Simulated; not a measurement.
**Geometry relaxation, with input and output: C8H5F3 (charge +1)**

System: C8H5F3, charge +1, multiplicity 2.
Method: UKS PBE-D4/def2-SVP.

The geometry comes from this level: GFN2-xTB. Figures and captions count atoms from 1; the log counts them from 0 in places.

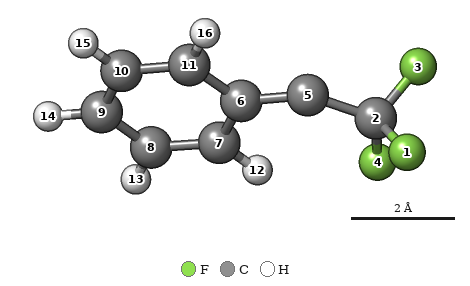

The input geometry (ball-and-stick view, seen at a tilt; atoms are numbered from 1 in the order of the input).

**Input**
```yaml
crystal:
  periodic: [false, false, false]
  atoms:
    - { symbol: F, position_ang: [2.44567, -0.74351, 1.31939] }
    - { symbol: C, position_ang: [1.84119, -0.46432, 0.14301] }
    - { symbol: F, position_ang: [2.80149, 0.04728, -0.65141] }
    - { symbol: F, position_ang: [1.53476, -1.67946, -0.3995] }
    - { symbol: C, position_ang: [0.70292, 0.41501, 0.29019] }
    - { symbol: C, position_ang: [-0.62789, 0.4905, 0.07968] }
    - { symbol: C, position_ang: [-1.37976, -0.5919, -0.49792] }
    - { symbol: C, position_ang: [-2.7306, -0.47251, -0.68167] }
    - { symbol: C, position_ang: [-3.4119, 0.68943, -0.32529] }
    - { symbol: C, position_ang: [-2.70698, 1.75543, 0.22933] }
    - { symbol: C, position_ang: [-1.355, 1.67076, 0.43101] }
    - { symbol: H, position_ang: [-0.85534, -1.49063, -0.77805] }
    - { symbol: H, position_ang: [-3.27476, -1.30035, -1.11376] }
    - { symbol: H, position_ang: [-4.47679, 0.7626, -0.47967] }
    - { symbol: H, position_ang: [-3.23245, 2.65793, 0.50435] }
    - { symbol: H, position_ang: [-0.80453, 2.493, 0.85958] }
magnetization:
  spin_polarized: true
  initial_magnetization: 1
total_charge: 1
basis:
  gaussian: { orbitals: def2-SVP }
hamiltonian:
  xc: pbe
  dispersion: d4
relax:
  f_tol: 0.03
  max_steps: 200
```

Run on 8 threads of AMD EPYC (Zen 5), 32 GiB of memory available, shared host.

Command:
```bash
dft run input.yaml --threads 8 --pin off --max-ram 22528MiB --backend cpu --events-out ev --progress --plain --runs-dir out
```

**Output**
```
The last accepted step is kept in [file] (removed where the run ends without a failure and the disk answers)
Engine: dft, x86_64-unknown-linux-gnu
Functional definition: PBE
  parameter kappa = 0.804
  parameter beta = 0.06672455060314922
  exchange = pbe_x(kappa = kappa, mu = beta*pi^2/3)
  correlation = pbe_c(beta = beta)
1998 factors; their error is unknown
mean field evaluation 1: about -16472.9971 eV, gradient 5.5e1 eV
mean field evaluation 2: about -16426.0212 eV, gradient 1.1e2 eV
mean field evaluation 4: about -16485.8416 eV, gradient 1.2e1 eV
mean field evaluation 8: about -16486.7414 eV, gradient 6.0e-1 eV
mean field evaluation 16: about -16486.6047 eV, gradient 1.9e-2 eV
mean field evaluation 32: about -16485.2307 eV, gradient 2.9e0 eV
mean field -16486.60469223 eV, -605.8715474173 hartree, gradient 6.8e-5 eV, S^2 0.764610; 2 other end points of the search recorded, 0 dependent functions left out
the calculation of the forces begins
reference -16486.60472736 eV, -605.8715487084 hartree; 40, 39 occupied and 139, 140 virtual orbitals, 1998 factors
relax step   1: F+E_penalty+E_count = -16487.02933058 eV  Δ(F+E_penalty+E_count) = +0.000e0 eV  max|allowed force component| = 3.121e0 eV/Å  Δτ_max = 0.0000 Å  (73 SCF iters, accepted)
these checks for a lower state are left out or cut short: starts, cluster_reference, orbital_swaps, neighbouring_geometries, increment
1998 factors; their error is unknown
mean field -16486.86639649 eV, -605.8811648717 hartree, gradient 2.3e-5 eV, S^2 0.764977; 0 other end points of the search recorded, 0 dependent functions left out
the calculation of the forces begins
reference -16486.86643192 eV, -605.8811661737 hartree; 40, 39 occupied and 139, 140 virtual orbitals, 1998 factors
relax step   2: F+E_penalty+E_count = -16487.28921022 eV  Δ(F+E_penalty+E_count) = -2.599e-1 eV  max|allowed force component| = 1.350e0 eV/Å  Δτ_max = 0.0466 Å  (41 SCF iters, accepted)
these checks for a lower state are left out or cut short: starts, cluster_reference, orbital_swaps, neighbouring_geometries, increment
1998 factors; their error is unknown
mean field -16486.90503206 eV, -605.8825847027 hartree, gradient 2.5e-5 eV, S^2 0.765209; 0 other end points of the search recorded, 0 dependent functions left out
the calculation of the forces begins
reference -16486.90506764 eV, -605.8825860102 hartree; 40, 39 occupied and 139, 140 virtual orbitals, 1998 factors
relax step   3: F+E_penalty+E_count = -16487.32640898 eV  Δ(F+E_penalty+E_count) = -3.720e-2 eV  max|allowed force component| = 1.731e-1 eV/Å  Δτ_max = 0.0259 Å  (41 SCF iters, accepted)
these checks for a lower state are left out or cut short: starts, cluster_reference, orbital_swaps, neighbouring_geometries, increment
1998 factors; their error is unknown
mean field -16486.90656378 eV, -605.8826409924 hartree, gradient 2.0e-5 eV, S^2 0.765232; 0 other end points of the search recorded, 0 dependent functions left out
the calculation of the forces begins
reference -16486.90659940 eV, -605.8826423012 hartree; 40, 39 occupied and 139, 140 virtual orbitals, 1998 factors
relax step   4: F+E_penalty+E_count = -16487.32751002 eV  Δ(F+E_penalty+E_count) = -1.101e-3 eV  max|allowed force component| = 6.740e-2 eV/Å  Δτ_max = 0.0275 Å  (40 SCF iters, accepted)
these checks for a lower state are left out or cut short: starts, cluster_reference, orbital_swaps, neighbouring_geometries, increment
1998 factors; their error is unknown
mean field -16486.90699574 eV, -605.8826568667 hartree, gradient 2.2e-5 eV, S^2 0.765225; 0 other end points of the search recorded, 0 dependent functions left out
the calculation of the forces begins
reference -16486.90703134 eV, -605.8826581747 hartree; 40, 39 occupied and 139, 140 virtual orbitals, 1998 factors
relax step   5: F+E_penalty+E_count = -16487.32821261 eV  Δ(F+E_penalty+E_count) = -7.026e-4 eV  max|allowed force component| = 9.086e-3 eV/Å  Δτ_max = 0.0149 Å  (40 SCF iters, accepted)
1998 factors; their error is unknown
mean field evaluation 64: about -16473.9102 eV, gradient 5.4e1 eV
```

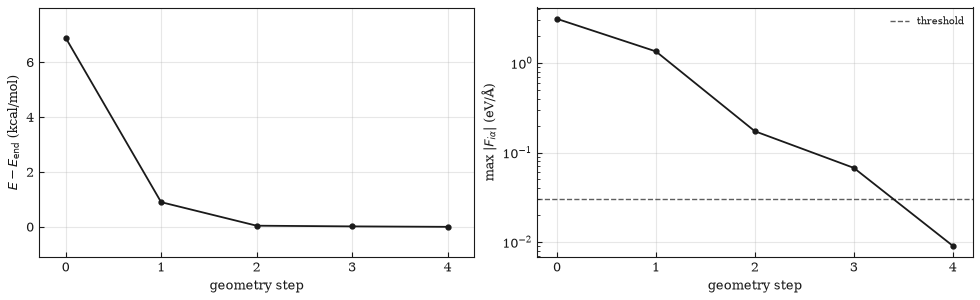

Progress of the relaxation, step by step (the first geometry is step 0 here and step 1 in the log).

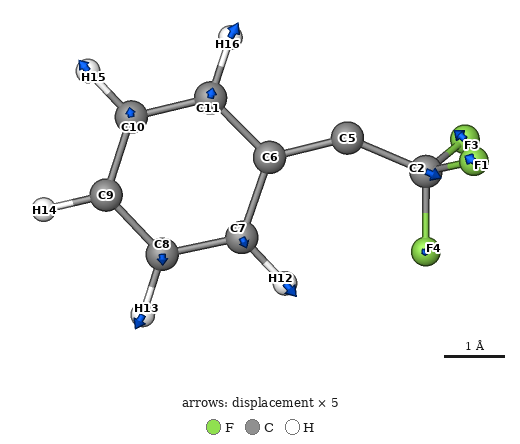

The starting structure with the displacements as blue arrows, magnified 5 times (ball-and-stick view, seen at a tilt). The two geometries are laid on each other by the best rigid fit. H12 moves most after the best rigid fit: 0.062 Å. By element the largest moves are H 0.062 Å, C 0.061 Å, F 0.053 Å. Among the contacts that change: C2–C5 1.446 → 1.501 Å, C8–C9 1.393 → 1.418 Å, C6–C11 1.430 → 1.455 Å, C10–H15 1.080 → 1.100 Å. Among the angles that change: F1–C2–F3 105.8° → 110.7°, F1–C2–C5 112.9° → 108.4°, F1–C2–F4 105.2° → 109.1°. Over 4 geometry steps the energy falls by 6.89 kcal/mol. The largest force component goes from 3.1 to 0.0091 eV/Å. (Atoms are counted from 1 in the order of the input.)

```
mean field -16486.90699574 eV, -605.8826568667 hartree, gradient 2.6e-5 eV, S^2 0.765225; 2 other end points of the search recorded, 0 dependent functions left out
the calculation of the forces begins
reference -16486.90703134 eV, -605.8826581747 hartree; 40, 39 occupied and 139, 140 virtual orbitals, 1998 factors
Total energy: -16487.32824820 eV, -605.8981376090 hartree
Atom 0 at     2.415240    -0.721601     1.340783 Å, force     0.002657    -0.002634    -0.001396 eV/Å
Atom 1 at     1.889128    -0.500698     0.134588 Å, force    -0.000000    -0.004250     0.000208 eV/Å
Atom 2 at     2.777009     0.091989    -0.665791 Å, force     0.002982    -0.002802    -0.001268 eV/Å
Atom 3 at     1.519423    -1.680439    -0.410295 Å, force    -0.001705     0.007166     0.001741 eV/Å
Atom 4 at     0.707064     0.411563     0.291714 Å, force    -0.003798     0.006298     0.002015 eV/Å
Atom 5 at    -0.636273     0.482065     0.079525 Å, force    -0.005671    -0.000356    -0.004459 eV/Å
Atom 6 at    -1.372965    -0.632462    -0.505218 Å, force     0.007667    -0.001709     0.003248 eV/Å
Atom 7 at    -2.737301    -0.508664    -0.697576 Å, force     0.003870     0.003422     0.002987 eV/Å
Atom 8 at    -3.398072     0.690511    -0.327377 Å, force    -0.007243     0.002639    -0.001686 eV/Å
Atom 9 at    -2.705736     1.788031     0.241495 Å, force     0.009086    -0.002182     0.002685 eV/Å
Atom 10 at    -1.339722     1.700673     0.448881 Å, force    -0.002423     0.000461     0.000175 eV/Å
Atom 11 at    -0.829805    -1.547168    -0.780450 Å, force     0.000271    -0.002684    -0.000658 eV/Å
Atom 12 at    -3.311256    -1.338332    -1.136664 Å, force     0.000190     0.000723    -0.000804 eV/Å
Atom 13 at    -4.485320     0.771004    -0.487829 Å, force    -0.008548    -0.001321    -0.001593 eV/Å
Atom 14 at    -3.253905     2.701518     0.515662 Å, force     0.003423    -0.002703    -0.002087 eV/Å
Atom 15 at    -0.767479     2.531270     0.887823 Å, force    -0.000757    -0.000069     0.000891 eV/Å
Dipole moment:    -1.395566     0.468271    -0.060159 e Å
```

**Trajectory as extended XYZ (Å, eV, eV/Å), 5 frames, from step=1 to step=5**
```
16
Properties=species:S:1:pos:R:3:forces:R:3 step=1 energy=-16487.02933
F     2.4457   -0.7435    1.3194   -0.8383   0.5595   0.2108
C     1.8412   -0.4643    0.1430    3.1205  -2.2887  -0.2562
F     2.8015    0.0473   -0.6514   -0.6980   0.7035  -0.0949
F     1.5348   -1.6795   -0.3995   -0.7890   0.3138  -0.0137
C     0.7029    0.4150    0.2902   -0.2727   0.6791   0.2330
C    -0.6279    0.4905    0.0797   -0.2665  -0.1254  -0.1166
C    -1.3798   -0.5919   -0.4979    0.2385  -0.3290  -0.0778
C    -2.7306   -0.4725   -0.6817   -0.0605  -0.6183  -0.2680
C    -3.4119    0.6894   -0.3253    0.2170   0.0112   0.0421
C    -2.7070    1.7554    0.2293   -0.0398   0.5189   0.2081
C    -1.3550    1.6708    0.4310    0.1887   0.4815   0.2276
H    -0.8553   -1.4906   -0.7781    0.3568  -0.6876  -0.2129
H    -3.2748   -1.3003   -1.1138   -0.3543  -0.5580  -0.2934
H    -4.4768    0.7626   -0.4797   -0.8207   0.0575  -0.1170
H    -3.2325    2.6579    0.5043   -0.3266   0.6332   0.1985
H    -0.8045    2.4930    0.8596    0.3448   0.6488   0.3304
16
Properties=species:S:1:pos:R:3:forces:R:3 step=2 energy=-16487.28921
F     2.4176   -0.7287    1.3389   -0.3639   0.1800  -0.2169
C     1.8629   -0.4858    0.1365    1.3504  -1.0079  -0.0951
F     2.7821    0.0762   -0.6661   -0.3800   0.0629   0.1120
F     1.4968   -1.6795   -0.4089   -0.0721   0.2884   0.1026
C     0.7107    0.4108    0.2888   -0.3215   0.4884   0.1336
C    -0.6272    0.4892    0.0780   -0.1623  -0.0847  -0.0424
C    -1.3685   -0.6191   -0.5028    0.0976  -0.0610  -0.0169
C    -2.7284   -0.4975   -0.6923   -0.0905  -0.2018  -0.0983
C    -3.4026    0.6882   -0.3267    0.1662  -0.0011   0.0283
C    -2.7040    1.7766    0.2386   -0.0851   0.1602   0.0450
C    -1.3426    1.6940    0.4430    0.1094   0.1317   0.0736
H    -0.8337   -1.5318   -0.7803    0.1001  -0.1469  -0.0425
H    -3.2845   -1.3329   -1.1313   -0.1249  -0.1173  -0.0665
H    -4.4840    0.7632   -0.4841   -0.2201   0.0178  -0.0338
H    -3.2406    2.6898    0.5159   -0.1115   0.1425   0.0424
H    -0.7840    2.5265    0.8820    0.1082   0.1488   0.0748
16
Properties=species:S:1:pos:R:3:forces:R:3 step=3 energy=-16487.32641
F     2.4125   -0.7226    1.3429   -0.0467   0.0025  -0.1247
C     1.8843   -0.5003    0.1343    0.1703  -0.1731  -0.0148
F     2.7767    0.0875   -0.6687   -0.0759  -0.0650   0.0608
F     1.5064   -1.6827   -0.4101    0.0780   0.1218   0.0608
C     0.7102    0.4102    0.2912   -0.1295   0.1400   0.0295
C    -0.6332    0.4855    0.0817   -0.0130  -0.0389  -0.0499
C    -1.3689   -0.6297   -0.5066   -0.0202   0.0252   0.0297
C    -2.7342   -0.5080   -0.6975    0.0194  -0.0330  -0.0115
C    -3.3987    0.6890   -0.3270    0.0100   0.0085   0.0032
C    -2.7059    1.7872    0.2418    0.0102   0.0115   0.0171
C    -1.3394    1.7032    0.4492   -0.0108   0.0005   0.0014
H    -0.8267   -1.5447   -0.7839    0.0040   0.0152   0.0084
H    -3.3026   -1.3425   -1.1364   -0.0082   0.0325   0.0051
H    -4.4868    0.7673   -0.4877    0.0140   0.0001   0.0060
H    -3.2521    2.7013    0.5198   -0.0063  -0.0212  -0.0202
H    -0.7718    2.5386    0.8863    0.0046  -0.0264  -0.0009
16
Properties=species:S:1:pos:R:3:forces:R:3 step=4 energy=-16487.32751
F     2.4167   -0.7169    1.3439   -0.0018   0.0182  -0.0069
C     1.8922   -0.5000    0.1357    0.0387  -0.0108   0.0042
F     2.7794    0.0956   -0.6643   -0.0091   0.0078   0.0166
F     1.5338   -1.6828   -0.4073   -0.0434  -0.0102  -0.0141
C     0.7061    0.4073    0.2893    0.0124   0.0089   0.0035
C    -0.6370    0.4793    0.0773   -0.0151   0.0066   0.0080
C    -1.3752   -0.6342   -0.5067    0.0108  -0.0344  -0.0181
C    -2.7397   -0.5086   -0.6982   -0.0674   0.0342   0.0013
C    -3.4009    0.6911   -0.3269    0.0533   0.0088   0.0168
C    -2.7047    1.7873    0.2416   -0.0482  -0.0116  -0.0166
C    -1.3392    1.6985    0.4480    0.0193   0.0020   0.0007
H    -0.8302   -1.5486   -0.7825   -0.0256   0.0118   0.0017
H    -3.3236   -1.3313   -1.1377    0.0509  -0.0293   0.0001
H    -4.4892    0.7721   -0.4849    0.0201  -0.0022  -0.0020
H    -3.2520    2.7015    0.5146    0.0055   0.0066   0.0080
H    -0.7666    2.5288    0.8873   -0.0002  -0.0064  -0.0031
16
Properties=species:S:1:pos:R:3:forces:R:3 step=5 energy=-16487.32821
F     2.4152   -0.7216    1.3408    0.0027  -0.0026  -0.0014
C     1.8891   -0.5007    0.1346    0.0000  -0.0043   0.0002
F     2.7770    0.0920   -0.6658    0.0030  -0.0028  -0.0013
F     1.5194   -1.6804   -0.4103   -0.0017   0.0072   0.0017
C     0.7071    0.4116    0.2917   -0.0038   0.0063   0.0020
C    -0.6363    0.4821    0.0795   -0.0057  -0.0004  -0.0045
C    -1.3730   -0.6325   -0.5052    0.0077  -0.0017   0.0032
C    -2.7373   -0.5087   -0.6976    0.0039   0.0034   0.0030
C    -3.3981    0.6905   -0.3274   -0.0072   0.0026  -0.0017
C    -2.7057    1.7880    0.2415    0.0091  -0.0022   0.0027
C    -1.3397    1.7007    0.4489   -0.0024   0.0005   0.0002
H    -0.8298   -1.5472   -0.7804    0.0003  -0.0027  -0.0007
H    -3.3113   -1.3383   -1.1367    0.0002   0.0007  -0.0008
H    -4.4853    0.7710   -0.4878   -0.0085  -0.0013  -0.0016
H    -3.2539    2.7015    0.5157    0.0034  -0.0027  -0.0021
H    -0.7675    2.5313    0.8878   -0.0008  -0.0001   0.0009
```

**Results in brief**

```csv
quantity,value
outcome,converged
total energy,−16487.3282 eV
mean-field energy,−16486.9070 eV
⟨S²⟩,0.765
SCF solution under orbital rotations,stable
largest force (length of the vector) at the end,0.010 eV/Å
wall time,6.4 s (CPU time 44 s)
peak memory,0.38 GiB
```
